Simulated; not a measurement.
A series of calculations on ZnH4O2

### Relaxation

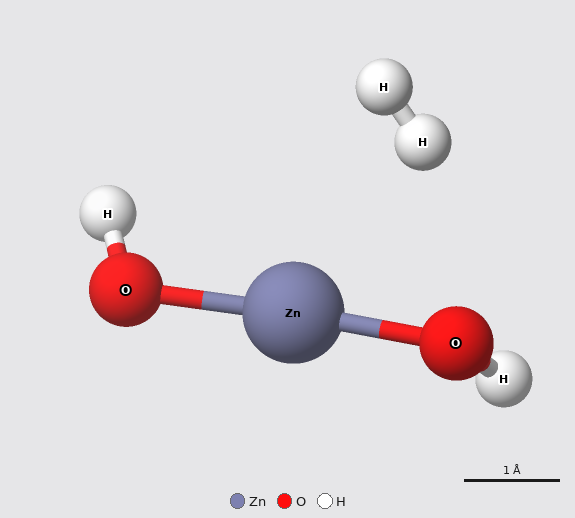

This is the input geometry for a relaxation of ZnH4O2. A ball-and-stick model, seen at a tilt.

The run was meant to prepare an end point of a later path (reaction) calculation, from a guessed geometry; whether the relaxed structure still is that end point isn't judged here.

The calculation used RKS PBE-D4/def2-SVP.

Input
```yaml
crystal:
  periodic: [false, false, false]
  atoms:
    - { symbol: Zn, position_ang: [-0.283211, -0.017267, 0.092487] }
    - { symbol: O, position_ang: [-0.30898, 0.190625, 1.869243] }
    - { symbol: H, position_ang: [-1.030052, -0.303198, 2.301929] }
    - { symbol: O, position_ang: [-0.199907, 0.010139, -1.689954] }
    - { symbol: H, position_ang: [0.168749, -0.826222, -2.03381] }
    - { symbol: H, position_ang: [2.29465, -0.613689, 0.922042] }
    - { symbol: H, position_ang: [1.736851, -0.480989, 1.365862] }
basis:
  gaussian: { orbitals: def2-SVP }
hamiltonian:
  xc: pbe
  dispersion: d4
relax:
  f_tol: 0.03
  max_steps: 50
```

Launched with:
```bash
dft run input.yaml --threads 1 --pin off --max-ram 2048MiB --backend cpu --events-out ev --progress --plain --runs-dir out
```

Q: Where does the relaxation end?

A: After 14 accepted moves (17 points after the start) the energy has fallen by 10.1 kJ/mol. The largest force component goes from 1.5 to 0.014 eV/Å. The line search rejected the trial steps at points 2, 6, 10 of the run, counted from 0. The atom that moves furthest after the best rigid fit is H6 (0.92 Å). Largest moves by element: H 0.92 Å, O 0.66 Å, Zn 0.32 Å. Some distances before and after: H6–H7 0.725 → 0.775 Å, Zn1–O4 1.785 → 1.778 Å. The run took 36 s on 1 thread of Arm Neoverse V2, with other jobs on the host, peak memory 0.14 GiB.

The structure at the end:

```xyz
7

Zn   -0.4916   -0.0116   -0.1547
O    -0.2916    0.3581    1.5841
H    -0.5027   -0.4167    2.1391
O    -0.7874   -0.2124   -1.8968
H     0.0263   -0.4798   -2.3644
H     2.5561   -0.8168    1.7812
H     1.8690   -0.4613    1.7394
```

The end point in the same view:

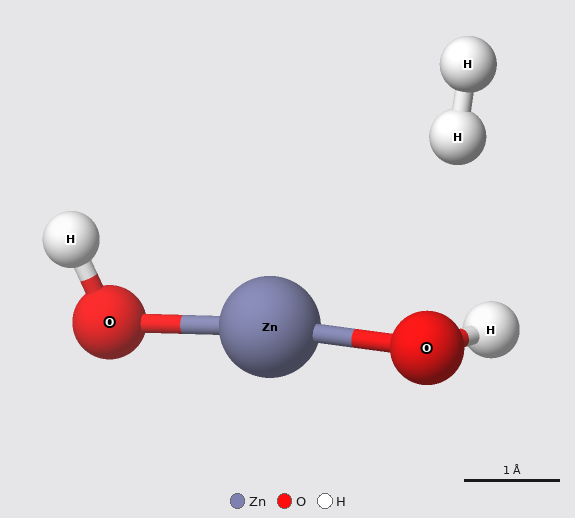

Limits of the set-up: the start holds two separate molecules, 2.2 Å apart at their closest, whose relative position is a soft coordinate.

### Relaxation

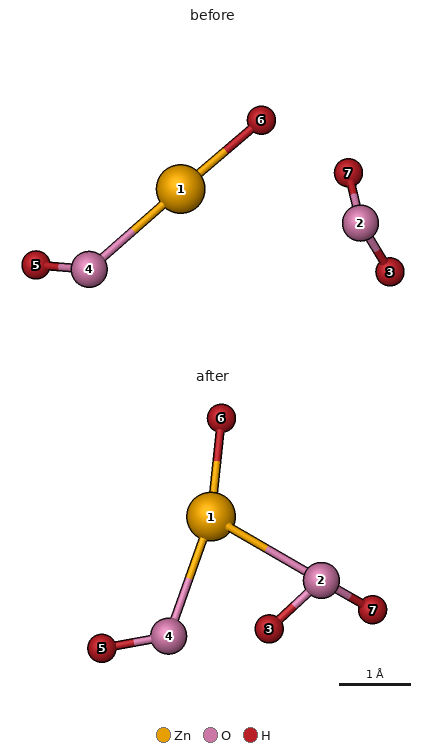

The structure of ZnH$_{4}$O$_{2}$ before (top) and after (bottom) a relaxation, at one scale.

Style: ball-and-stick. Shown at a tilt.

The run was meant to prepare an end point of a later path (reaction) calculation, from a guessed geometry; whether the relaxed structure still is that end point isn't judged here.

Level of theory: RKS PBE-D4/def2-SVP.

The input:
```yaml
crystal:
  periodic: [false, false, false]
  atoms:
    - { symbol: Zn, position_ang: [0.857815, -0.366802, -0.44258] }
    - { symbol: O, position_ang: [-0.156561, 0.251925, 2.287802] }
    - { symbol: H, position_ang: [-0.581252, -0.589036, 2.547732] }
    - { symbol: O, position_ang: [-0.358749, -0.168944, -1.730774] }
    - { symbol: H, position_ang: [-0.060539, -0.54947, -2.57785] }
    - { symbol: H, position_ang: [1.913356, -0.574793, 0.687899] }
    - { symbol: H, position_ang: [0.764031, -0.043479, 2.05557] }
basis:
  gaussian: { orbitals: def2-SVP }
hamiltonian:
  xc: pbe
  dispersion: d4
relax:
  f_tol: 0.03
  max_steps: 50
```

Run as
```bash
dft run input.yaml --threads 1 --pin off --max-ram 2048MiB --backend cpu --events-out ev --progress --plain --runs-dir out
```

> Describe what moved and what it gained.

The largest move after the best rigid fit is that of H3, 1.74 Å. By element the largest moves are H 1.74 Å, O 1.14 Å, Zn 0.65 Å. Among the contacts that change: Zn1–H3 3.326 → 2.205 Å, Zn1–O2 2.978 → 2.218 Å, Zn1–O4 1.783 → 1.851 Å, O2–H3 0.977 → 1.013 Å. New bonds form, among them: Zn1–O2 (2.98 → 2.22 Å). Among the angles between lasting bonds that change: O4–Zn1–H6 178.7° → 163.4°, Zn1–O4–H5 112.1° → 120.5°, H3–O2–H7 102.1° → 104.7°. After 19 geometry steps the energy has fallen by 15.4 kcal/mol. The largest force component goes from 0.54 to 0.0094 eV/Å.

### Path

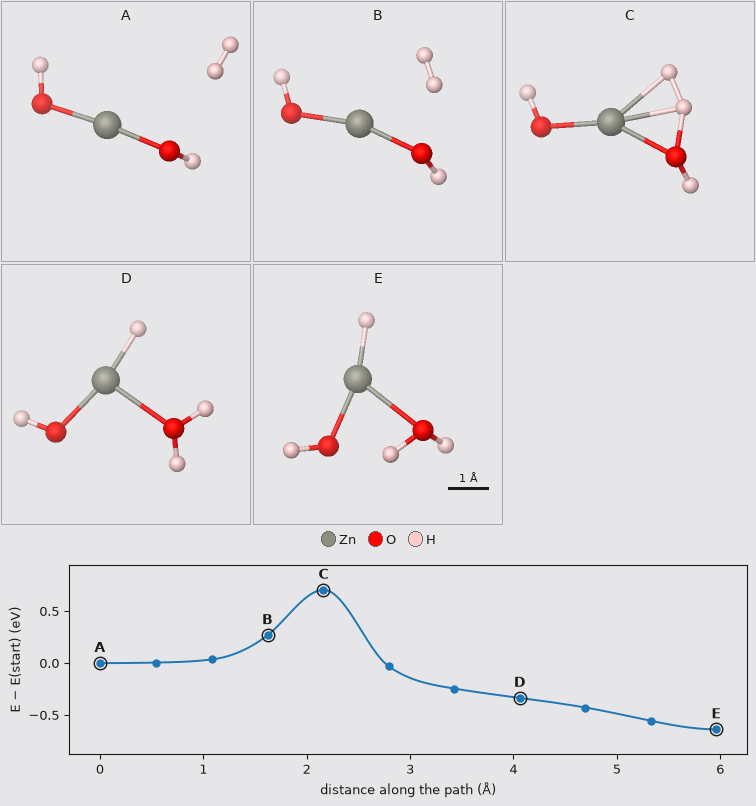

NEB run on ZnH$_{4}$O$_{2}$, made up at the start of ZnH$_{2}$O$_{2}$ and H2. Images are numbered from 0 (start) to 10 (end). Frames A to E are images 0, 3, 4, 7, 10. Style: ball-and-stick. Shown from a free direction.

Method: RKS PBE-D4/def2-SVP. Set-up: 9 movable images; climbing image; force threshold 0.05 eV/Å; iteration limit 60; starting path through a guess of the saddle point.

Describe the mechanism and the energy profile.

Breaking: H–H (0.77 → 3.74 Å). Forming: H–O (2.32 → 0.98 Å), H–Zn (3.70 → 1.53 Å). The highest point, image 4, lies 0.71 eV above the start and 1.34 eV above the end; the end is at −0.64 eV relative to the start. The band converged in 12 iterations. The largest component of the band force went from 30 to 0.043 eV/Å. The climbing image converged on the top of the path. Its vibrational analysis gives one imaginary mode (967i cm⁻¹), as a transition state must have.

Limits of the set-up: the start holds two separate molecules, 2.3 Å apart at their closest, whose relative position is a soft coordinate.

Cost: 3.7 min on 1 thread of Arm Neoverse V2, on a shared host, peak memory 0.14 GiB.
